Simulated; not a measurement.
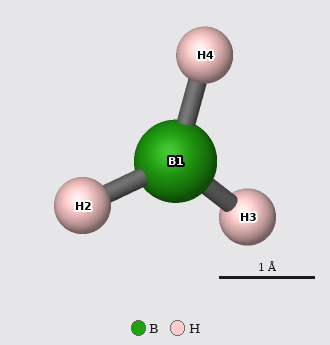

Figure 1. The starting structure (ball-and-stick view, seen at a tilt; atoms are numbered from 1 in the order of the input).

BH₃: molecular dynamics (part 1 of 2)

- system: BH₃
- method: RKS B3LYP-D4/def2-SVPD

It belongs to a series of runs on one base structure; here: dynamics from the last frame of an earlier run. Figures and captions count atoms from 1; the log counts them from 0 in places.

**Input file**
```yaml
crystal:
  periodic: [false, false, false]
  atoms:
    - { symbol: B, position_ang: [0.004063, -0.003752, 0.005991] }
    - { symbol: H, position_ang: [-0.03016, 0.020941, 1.191014] }
    - { symbol: H, position_ang: [0.993892, 0.012905, -0.641665] }
    - { symbol: H, position_ang: [-1.007304, 0.006393, -0.613614] }
basis:
  gaussian: { orbitals: def2-SVPD }
hamiltonian:
  xc: b3lyp
  dispersion: d4
md:
  timestep: 0.25
  n_steps: 150
  ensemble: nve
  temperature: 300.0
  initial_velocities: maxwell_boltzmann
  seed: 150275
  masses: [{ species: H, mass: 10.0 }]
```

Launch command:
```bash
dft run input.yaml --threads 1 --pin off --max-ram 2048MiB --backend cpu --events-out ev --progress --plain --runs-dir out
```

**What the program printed**
```
Engine: dft, aarch64-unknown-linux-gnu
Functional definition: B3LYP
  parameter a0 = 0.2
  parameter ax = 0.72
  parameter ac = 0.81
  exchange = (1 - a0 - ax)*slater_x + ax*b88_x + a0*exact_x
  correlation = (1 - ac)*vwn_rpa_c + ac*lyp_c
351 factors; their error is unknown
mean field evaluation 1: about -722.9122 eV, gradient 1.3e1 eV
mean field evaluation 2: about -723.3521 eV, gradient 7.9e0 eV
mean field evaluation 4: about -723.5844 eV, gradient 2.9e-2 eV
mean field evaluation 8: about -723.5800 eV, gradient 1.6e-3 eV
mean field -723.58001196 eV, -26.5910749792 hartree, gradient 1.9e-5 eV, S^2 0.000000; 0 other end points of the search recorded, 0 dependent functions left out
the calculation of the forces begins
reference -723.58018559 eV, -26.5910813603 hartree; 4, 4 occupied and 40, 40 virtual orbitals, 351 factors
md step     0: t =     0.00 fs  T =   300.0 K  F+E_penalty+E_count = -723.60691341 eV  E_kin = 0.077556 eV  conserved = -723.52935741 eV  (21 SCF iters)
these checks for a lower state are left out or cut short: starts, cluster_reference, orbital_swaps, neighbouring_geometries, increment
351 factors; their error is unknown
mean field -723.57862593 eV, -26.5910240439 hartree, gradient 8.8e-5 eV, S^2 0.000000; 0 other end points of the search recorded, 0 dependent functions left out
the calculation of the forces begins
reference -723.57879948 eV, -26.5910304217 hartree; 4, 4 occupied and 40, 40 virtual orbitals, 351 factors
md step     1: t =     0.25 fs  T =   294.6 K  F+E_penalty+E_count = -723.60552688 eV  E_kin = 0.076170 eV  conserved = -723.52935682 eV  (18 SCF iters)
[... from here on the SCF iterations and repeated set-up lines of each step are left out, up to the last step ...]
md step     2: t =     0.50 fs  T =   288.5 K  F+E_penalty+E_count = -723.60393979 eV  E_kin = 0.074584 eV  conserved = -723.52935611 eV  (17 SCF iters)
md step     3: t =     0.75 fs  T =   281.6 K  F+E_penalty+E_count = -723.60216496 eV  E_kin = 0.072810 eV  conserved = -723.52935525 eV  (17 SCF iters)
md step     4: t =     1.00 fs  T =   274.1 K  F+E_penalty+E_count = -723.60021741 eV  E_kin = 0.070863 eV  conserved = -723.52935426 eV  (17 SCF iters)
md step     5: t =     1.25 fs  T =   266.0 K  F+E_penalty+E_count = -723.59811429 eV  E_kin = 0.068761 eV  conserved = -723.52935314 eV  (17 SCF iters)
md step     6: t =     1.50 fs  T =   257.3 K  F+E_penalty+E_count = -723.59587472 eV  E_kin = 0.066523 eV  conserved = -723.52935190 eV  (18 SCF iters)
md step     7: t =     1.75 fs  T =   248.2 K  F+E_penalty+E_count = -723.59351970 eV  E_kin = 0.064169 eV  conserved = -723.52935055 eV  (18 SCF iters)
md step     8: t =     2.00 fs  T =   238.8 K  F+E_penalty+E_count = -723.59107188 eV  E_kin = 0.061723 eV  conserved = -723.52934910 eV  (18 SCF iters)
md step     9: t =     2.25 fs  T =   229.0 K  F+E_penalty+E_count = -723.58855535 eV  E_kin = 0.059208 eV  conserved = -723.52934757 eV  (17 SCF iters)
md step    10: t =     2.50 fs  T =   219.1 K  F+E_penalty+E_count = -723.58599539 eV  E_kin = 0.056649 eV  conserved = -723.52934598 eV  (18 SCF iters)
md step    11: t =     2.75 fs  T =   209.2 K  F+E_penalty+E_count = -723.58341821 eV  E_kin = 0.054074 eV  conserved = -723.52934434 eV  (16 SCF iters)
md step    12: t =     3.00 fs  T =   199.2 K  F+E_penalty+E_count = -723.58085058 eV  E_kin = 0.051508 eV  conserved = -723.52934268 eV  (18 SCF iters)
md step    13: t =     3.25 fs  T =   189.5 K  F+E_penalty+E_count = -723.57831954 eV  E_kin = 0.048979 eV  conserved = -723.52934102 eV  (17 SCF iters)
md step    14: t =     3.50 fs  T =   179.9 K  F+E_penalty+E_count = -723.57585205 eV  E_kin = 0.046513 eV  conserved = -723.52933938 eV  (17 SCF iters)
md step    15: t =     3.75 fs  T =   170.7 K  F+E_penalty+E_count = -723.57347460 eV  E_kin = 0.044137 eV  conserved = -723.52933779 eV  (17 SCF iters)
md step    16: t =     4.00 fs  T =   162.0 K  F+E_penalty+E_count = -723.57121285 eV  E_kin = 0.041877 eV  conserved = -723.52933627 eV  (18 SCF iters)
md step    17: t =     4.25 fs  T =   153.8 K  F+E_penalty+E_count = -723.56909129 eV  E_kin = 0.039756 eV  conserved = -723.52933485 eV  (18 SCF iters)
md step    18: t =     4.50 fs  T =   146.2 K  F+E_penalty+E_count = -723.56713283 eV  E_kin = 0.037799 eV  conserved = -723.52933354 eV  (18 SCF iters)
md step    19: t =     4.75 fs  T =   139.4 K  F+E_penalty+E_count = -723.56535852 eV  E_kin = 0.036026 eV  conserved = -723.52933236 eV  (17 SCF iters)
md step    20: t =     5.00 fs  T =   133.3 K  F+E_penalty+E_count = -723.56378717 eV  E_kin = 0.034456 eV  conserved = -723.52933134 eV  (18 SCF iters)
md step    21: t =     5.25 fs  T =   128.1 K  F+E_penalty+E_count = -723.56243515 eV  E_kin = 0.033105 eV  conserved = -723.52933049 eV  (18 SCF iters)
md step    22: t =     5.50 fs  T =   123.7 K  F+E_penalty+E_count = -723.56131605 eV  E_kin = 0.031986 eV  conserved = -723.52932982 eV  (18 SCF iters)
md step    23: t =     5.75 fs  T =   120.3 K  F+E_penalty+E_count = -723.56044054 eV  E_kin = 0.031111 eV  conserved = -723.52932934 eV  (22 SCF iters)
md step    24: t =     6.00 fs  T =   117.9 K  F+E_penalty+E_count = -723.55981622 eV  E_kin = 0.030487 eV  conserved = -723.52932906 eV  (18 SCF iters)
md step    25: t =     6.25 fs  T =   116.5 K  F+E_penalty+E_count = -723.55944748 eV  E_kin = 0.030118 eV  conserved = -723.52932899 eV  (18 SCF iters)
md step    26: t =     6.50 fs  T =   116.1 K  F+E_penalty+E_count = -723.55933550 eV  E_kin = 0.030006 eV  conserved = -723.52932912 eV  (17 SCF iters)
md step    27: t =     6.75 fs  T =   116.6 K  F+E_penalty+E_count = -723.55947825 eV  E_kin = 0.030149 eV  conserved = -723.52932944 eV  (17 SCF iters)
md step    28: t =     7.00 fs  T =   118.1 K  F+E_penalty+E_count = -723.55987055 eV  E_kin = 0.030541 eV  conserved = -723.52932995 eV  (16 SCF iters)
md step    29: t =     7.25 fs  T =   120.6 K  F+E_penalty+E_count = -723.56050420 eV  E_kin = 0.031174 eV  conserved = -723.52933065 eV  (17 SCF iters)
md step    30: t =     7.50 fs  T =   123.9 K  F+E_penalty+E_count = -723.56136816 eV  E_kin = 0.032037 eV  conserved = -723.52933150 eV  (17 SCF iters)
md step    31: t =     7.75 fs  T =   128.1 K  F+E_penalty+E_count = -723.56244878 eV  E_kin = 0.033116 eV  conserved = -723.52933251 eV  (17 SCF iters)
md step    32: t =     8.00 fs  T =   133.1 K  F+E_penalty+E_count = -723.56373005 eV  E_kin = 0.034396 eV  conserved = -723.52933364 eV  (18 SCF iters)
md step    33: t =     8.25 fs  T =   138.7 K  F+E_penalty+E_count = -723.56519390 eV  E_kin = 0.035859 eV  conserved = -723.52933488 eV  (17 SCF iters)
md step    34: t =     8.50 fs  T =   145.0 K  F+E_penalty+E_count = -723.56682055 eV  E_kin = 0.037484 eV  conserved = -723.52933621 eV  (17 SCF iters)
md step    35: t =     8.75 fs  T =   151.8 K  F+E_penalty+E_count = -723.56858881 eV  E_kin = 0.039251 eV  conserved = -723.52933760 eV  (17 SCF iters)
md step    36: t =     9.00 fs  T =   159.1 K  F+E_penalty+E_count = -723.57047648 eV  E_kin = 0.041137 eV  conserved = -723.52933902 eV  (18 SCF iters)
md step    37: t =     9.25 fs  T =   166.8 K  F+E_penalty+E_count = -723.57246071 eV  E_kin = 0.043120 eV  conserved = -723.52934047 eV  (18 SCF iters)
md step    38: t =     9.50 fs  T =   174.8 K  F+E_penalty+E_count = -723.57451833 eV  E_kin = 0.045176 eV  conserved = -723.52934191 eV  (18 SCF iters)
md step    39: t =     9.75 fs  T =   182.9 K  F+E_penalty+E_count = -723.57662622 eV  E_kin = 0.047283 eV  conserved = -723.52934332 eV  (18 SCF iters)
md step    40: t =    10.00 fs  T =   191.2 K  F+E_penalty+E_count = -723.57876164 eV  E_kin = 0.049417 eV  conserved = -723.52934469 eV  (18 SCF iters)
md step    41: t =    10.25 fs  T =   199.4 K  F+E_penalty+E_count = -723.58090251 eV  E_kin = 0.051557 eV  conserved = -723.52934600 eV  (18 SCF iters)
md step    42: t =    10.50 fs  T =   207.6 K  F+E_penalty+E_count = -723.58302774 eV  E_kin = 0.053681 eV  conserved = -723.52934723 eV  (18 SCF iters)
md step    43: t =    10.75 fs  T =   215.7 K  F+E_penalty+E_count = -723.58511742 eV  E_kin = 0.055769 eV  conserved = -723.52934837 eV  (18 SCF iters)
md step    44: t =    11.00 fs  T =   223.6 K  F+E_penalty+E_count = -723.58715306 eV  E_kin = 0.057804 eV  conserved = -723.52934940 eV  (18 SCF iters)
md step    45: t =    11.25 fs  T =   231.2 K  F+E_penalty+E_count = -723.58911775 eV  E_kin = 0.059767 eV  conserved = -723.52935033 eV  (17 SCF iters)
md step    46: t =    11.50 fs  T =   238.5 K  F+E_penalty+E_count = -723.59099632 eV  E_kin = 0.061645 eV  conserved = -723.52935114 eV  (17 SCF iters)
md step    47: t =    11.75 fs  T =   245.3 K  F+E_penalty+E_count = -723.59277538 eV  E_kin = 0.063424 eV  conserved = -723.52935183 eV  (17 SCF iters)
md step    48: t =    12.00 fs  T =   251.8 K  F+E_penalty+E_count = -723.59444345 eV  E_kin = 0.065091 eV  conserved = -723.52935239 eV  (18 SCF iters)
md step    49: t =    12.25 fs  T =   257.8 K  F+E_penalty+E_count = -723.59599091 eV  E_kin = 0.066638 eV  conserved = -723.52935284 eV  (22 SCF iters)
md step    50: t =    12.50 fs  T =   263.3 K  F+E_penalty+E_count = -723.59741005 eV  E_kin = 0.068057 eV  conserved = -723.52935318 eV  (17 SCF iters)
md step    51: t =    12.75 fs  T =   268.2 K  F+E_penalty+E_count = -723.59869498 eV  E_kin = 0.069342 eV  conserved = -723.52935340 eV  (18 SCF iters)
md step    52: t =    13.00 fs  T =   272.7 K  F+E_penalty+E_count = -723.59984160 eV  E_kin = 0.070488 eV  conserved = -723.52935351 eV  (17 SCF iters)
md step    53: t =    13.25 fs  T =   276.6 K  F+E_penalty+E_count = -723.60084746 eV  E_kin = 0.071494 eV  conserved = -723.52935353 eV  (17 SCF iters)
md step    54: t =    13.50 fs  T =   279.9 K  F+E_penalty+E_count = -723.60171172 eV  E_kin = 0.072358 eV  conserved = -723.52935346 eV  (17 SCF iters)
md step    55: t =    13.75 fs  T =   282.7 K  F+E_penalty+E_count = -723.60243492 eV  E_kin = 0.073082 eV  conserved = -723.52935331 eV  (17 SCF iters)
md step    56: t =    14.00 fs  T =   285.0 K  F+E_penalty+E_count = -723.60301894 eV  E_kin = 0.073666 eV  conserved = -723.52935308 eV  (17 SCF iters)
md step    57: t =    14.25 fs  T =   286.7 K  F+E_penalty+E_count = -723.60346677 eV  E_kin = 0.074114 eV  conserved = -723.52935280 eV  (17 SCF iters)
md step    58: t =    14.50 fs  T =   287.9 K  F+E_penalty+E_count = -723.60378243 eV  E_kin = 0.074430 eV  conserved = -723.52935246 eV  (17 SCF iters)
md step    59: t =    14.75 fs  T =   288.6 K  F+E_penalty+E_count = -723.60397073 eV  E_kin = 0.074619 eV  conserved = -723.52935208 eV  (17 SCF iters)
md step    60: t =    15.00 fs  T =   288.9 K  F+E_penalty+E_count = -723.60403721 eV  E_kin = 0.074686 eV  conserved = -723.52935167 eV  (17 SCF iters)
md step    61: t =    15.25 fs  T =   288.7 K  F+E_penalty+E_count = -723.60398792 eV  E_kin = 0.074637 eV  conserved = -723.52935124 eV  (17 SCF iters)
md step    62: t =    15.50 fs  T =   288.1 K  F+E_penalty+E_count = -723.60382930 eV  E_kin = 0.074479 eV  conserved = -723.52935079 eV  (17 SCF iters)
md step    63: t =    15.75 fs  T =   287.1 K  F+E_penalty+E_count = -723.60356807 eV  E_kin = 0.074218 eV  conserved = -723.52935034 eV  (17 SCF iters)
md step    64: t =    16.00 fs  T =   285.7 K  F+E_penalty+E_count = -723.60321109 eV  E_kin = 0.073861 eV  conserved = -723.52934988 eV  (17 SCF iters)
md step    65: t =    16.25 fs  T =   284.0 K  F+E_penalty+E_count = -723.60276524 eV  E_kin = 0.073416 eV  conserved = -723.52934943 eV  (17 SCF iters)
md step    66: t =    16.50 fs  T =   281.9 K  F+E_penalty+E_count = -723.60223735 eV  E_kin = 0.072888 eV  conserved = -723.52934899 eV  (17 SCF iters)
md step    67: t =    16.75 fs  T =   279.6 K  F+E_penalty+E_count = -723.60163410 eV  E_kin = 0.072286 eV  conserved = -723.52934856 eV  (17 SCF iters)
md step    68: t =    17.00 fs  T =   277.0 K  F+E_penalty+E_count = -723.60096195 eV  E_kin = 0.071614 eV  conserved = -723.52934816 eV  (17 SCF iters)
md step    69: t =    17.25 fs  T =   274.2 K  F+E_penalty+E_count = -723.60022709 eV  E_kin = 0.070879 eV  conserved = -723.52934777 eV  (17 SCF iters)
md step    70: t =    17.50 fs  T =   271.1 K  F+E_penalty+E_count = -723.59943538 eV  E_kin = 0.070088 eV  conserved = -723.52934741 eV  (17 SCF iters)
md step    71: t =    17.75 fs  T =   267.9 K  F+E_penalty+E_count = -723.59859236 eV  E_kin = 0.069245 eV  conserved = -723.52934707 eV  (17 SCF iters)
md step    72: t =    18.00 fs  T =   264.4 K  F+E_penalty+E_count = -723.59770319 eV  E_kin = 0.068356 eV  conserved = -723.52934675 eV  (17 SCF iters)
md step    73: t =    18.25 fs  T =   260.8 K  F+E_penalty+E_count = -723.59677264 eV  E_kin = 0.067426 eV  conserved = -723.52934646 eV  (17 SCF iters)
md step    74: t =    18.50 fs  T =   257.1 K  F+E_penalty+E_count = -723.59580511 eV  E_kin = 0.066459 eV  conserved = -723.52934619 eV  (17 SCF iters)
md step    75: t =    18.75 fs  T =   253.2 K  F+E_penalty+E_count = -723.59480466 eV  E_kin = 0.065459 eV  conserved = -723.52934595 eV  (22 SCF iters)
md step    76: t =    19.00 fs  T =   249.2 K  F+E_penalty+E_count = -723.59377497 eV  E_kin = 0.064429 eV  conserved = -723.52934572 eV  (17 SCF iters)
md step    77: t =    19.25 fs  T =   245.1 K  F+E_penalty+E_count = -723.59271939 eV  E_kin = 0.063374 eV  conserved = -723.52934551 eV  (17 SCF iters)
md step    78: t =    19.50 fs  T =   241.0 K  F+E_penalty+E_count = -723.59164098 eV  E_kin = 0.062296 eV  conserved = -723.52934532 eV  (17 SCF iters)
md step    79: t =    19.75 fs  T =   236.7 K  F+E_penalty+E_count = -723.59054248 eV  E_kin = 0.061197 eV  conserved = -723.52934509 eV  (17 SCF iters)
md step    80: t =    20.00 fs  T =   232.4 K  F+E_penalty+E_count = -723.58942656 eV  E_kin = 0.060082 eV  conserved = -723.52934493 eV  (17 SCF iters)
md step    81: t =    20.25 fs  T =   228.0 K  F+E_penalty+E_count = -723.58829549 eV  E_kin = 0.058951 eV  conserved = -723.52934478 eV  (17 SCF iters)
md step    82: t =    20.50 fs  T =   223.6 K  F+E_penalty+E_count = -723.58715148 eV  E_kin = 0.057807 eV  conserved = -723.52934463 eV  (17 SCF iters)
md step    83: t =    20.75 fs  T =   219.1 K  F+E_penalty+E_count = -723.58599656 eV  E_kin = 0.056652 eV  conserved = -723.52934449 eV  (17 SCF iters)
md step    84: t =    21.00 fs  T =   214.6 K  F+E_penalty+E_count = -723.58483271 eV  E_kin = 0.055488 eV  conserved = -723.52934435 eV  (17 SCF iters)
md step    85: t =    21.25 fs  T =   210.1 K  F+E_penalty+E_count = -723.58366183 eV  E_kin = 0.054318 eV  conserved = -723.52934422 eV  (17 SCF iters)
md step    86: t =    21.50 fs  T =   205.6 K  F+E_penalty+E_count = -723.58248580 eV  E_kin = 0.053142 eV  conserved = -723.52934408 eV  (17 SCF iters)
md step    87: t =    21.75 fs  T =   201.0 K  F+E_penalty+E_count = -723.58130649 eV  E_kin = 0.051963 eV  conserved = -723.52934394 eV  (17 SCF iters)
md step    88: t =    22.00 fs  T =   196.4 K  F+E_penalty+E_count = -723.58012583 eV  E_kin = 0.050782 eV  conserved = -723.52934380 eV  (17 SCF iters)
md step    89: t =    22.25 fs  T =   191.9 K  F+E_penalty+E_count = -723.57894579 eV  E_kin = 0.049602 eV  conserved = -723.52934366 eV  (17 SCF iters)
md step    90: t =    22.50 fs  T =   187.3 K  F+E_penalty+E_count = -723.57776842 eV  E_kin = 0.048425 eV  conserved = -723.52934350 eV  (17 SCF iters)
md step    91: t =    22.75 fs  T =   182.8 K  F+E_penalty+E_count = -723.57659588 eV  E_kin = 0.047253 eV  conserved = -723.52934334 eV  (17 SCF iters)
md step    92: t =    23.00 fs  T =   178.3 K  F+E_penalty+E_count = -723.57543044 eV  E_kin = 0.046087 eV  conserved = -723.52934318 eV  (17 SCF iters)
md step    93: t =    23.25 fs  T =   173.8 K  F+E_penalty+E_count = -723.57427451 eV  E_kin = 0.044932 eV  conserved = -723.52934300 eV  (17 SCF iters)
md step    94: t =    23.50 fs  T =   169.4 K  F+E_penalty+E_count = -723.57313065 eV  E_kin = 0.043788 eV  conserved = -723.52934282 eV  (17 SCF iters)
md step    95: t =    23.75 fs  T =   165.0 K  F+E_penalty+E_count = -723.57200154 eV  E_kin = 0.042659 eV  conserved = -723.52934262 eV  (16 SCF iters)
md step    96: t =    24.00 fs  T =   160.7 K  F+E_penalty+E_count = -723.57089007 eV  E_kin = 0.041548 eV  conserved = -723.52934242 eV  (17 SCF iters)
md step    97: t =    24.25 fs  T =   156.5 K  F+E_penalty+E_count = -723.56979924 eV  E_kin = 0.040457 eV  conserved = -723.52934221 eV  (17 SCF iters)
md step    98: t =    24.50 fs  T =   152.4 K  F+E_penalty+E_count = -723.56873214 eV  E_kin = 0.039390 eV  conserved = -723.52934189 eV  (17 SCF iters)
md step    99: t =    24.75 fs  T =   148.3 K  F+E_penalty+E_count = -723.56769233 eV  E_kin = 0.038351 eV  conserved = -723.52934166 eV  (17 SCF iters)
md step   100: t =    25.00 fs  T =   144.4 K  F+E_penalty+E_count = -723.56668325 eV  E_kin = 0.037342 eV  conserved = -723.52934148 eV  (17 SCF iters)
md step   101: t =    25.25 fs  T =   140.7 K  F+E_penalty+E_count = -723.56570845 eV  E_kin = 0.036367 eV  conserved = -723.52934124 eV  (21 SCF iters)
md step   102: t =    25.50 fs  T =   137.1 K  F+E_penalty+E_count = -723.56477178 eV  E_kin = 0.035431 eV  conserved = -723.52934099 eV  (17 SCF iters)
md step   103: t =    25.75 fs  T =   133.6 K  F+E_penalty+E_count = -723.56387718 eV  E_kin = 0.034536 eV  conserved = -723.52934073 eV  (17 SCF iters)
md step   104: t =    26.00 fs  T =   130.3 K  F+E_penalty+E_count = -723.56302868 eV  E_kin = 0.033688 eV  conserved = -723.52934046 eV  (17 SCF iters)
md step   105: t =    26.25 fs  T =   127.2 K  F+E_penalty+E_count = -723.56223046 eV  E_kin = 0.032890 eV  conserved = -723.52934020 eV  (17 SCF iters)
md step   106: t =    26.50 fs  T =   124.3 K  F+E_penalty+E_count = -723.56148673 eV  E_kin = 0.032147 eV  conserved = -723.52933993 eV  (17 SCF iters)
md step   107: t =    26.75 fs  T =   121.7 K  F+E_penalty+E_count = -723.56080183 eV  E_kin = 0.031462 eV  conserved = -723.52933965 eV  (17 SCF iters)
md step   108: t =    27.00 fs  T =   119.3 K  F+E_penalty+E_count = -723.56018009 eV  E_kin = 0.030841 eV  conserved = -723.52933938 eV  (17 SCF iters)
md step   109: t =    27.25 fs  T =   117.2 K  F+E_penalty+E_count = -723.55962590 eV  E_kin = 0.030287 eV  conserved = -723.52933911 eV  (17 SCF iters)
md step   110: t =    27.50 fs  T =   115.3 K  F+E_penalty+E_count = -723.55914363 eV  E_kin = 0.029805 eV  conserved = -723.52933884 eV  (17 SCF iters)
md step   111: t =    27.75 fs  T =   113.7 K  F+E_penalty+E_count = -723.55873761 eV  E_kin = 0.029399 eV  conserved = -723.52933858 eV  (17 SCF iters)
md step   112: t =    28.00 fs  T =   112.5 K  F+E_penalty+E_count = -723.55841212 eV  E_kin = 0.029074 eV  conserved = -723.52933832 eV  (17 SCF iters)
md step   113: t =    28.25 fs  T =   111.5 K  F+E_penalty+E_count = -723.55817130 eV  E_kin = 0.028833 eV  conserved = -723.52933807 eV  (17 SCF iters)
md step   114: t =    28.50 fs  T =   110.9 K  F+E_penalty+E_count = -723.55801920 eV  E_kin = 0.028681 eV  conserved = -723.52933783 eV  (17 SCF iters)
md step   115: t =    28.75 fs  T =   110.7 K  F+E_penalty+E_count = -723.55795963 eV  E_kin = 0.028622 eV  conserved = -723.52933761 eV  (17 SCF iters)
md step   116: t =    29.00 fs  T =   110.9 K  F+E_penalty+E_count = -723.55799623 eV  E_kin = 0.028659 eV  conserved = -723.52933741 eV  (17 SCF iters)
```

Timing: the B3LYP-D4/def2-SVPD dynamics run behind this (4 atoms in its input) needed 58 s of wall time on one thread of Arm Neoverse V1, with a peak memory of 0.077 GiB. The host was shared with other jobs. The program was a development build.
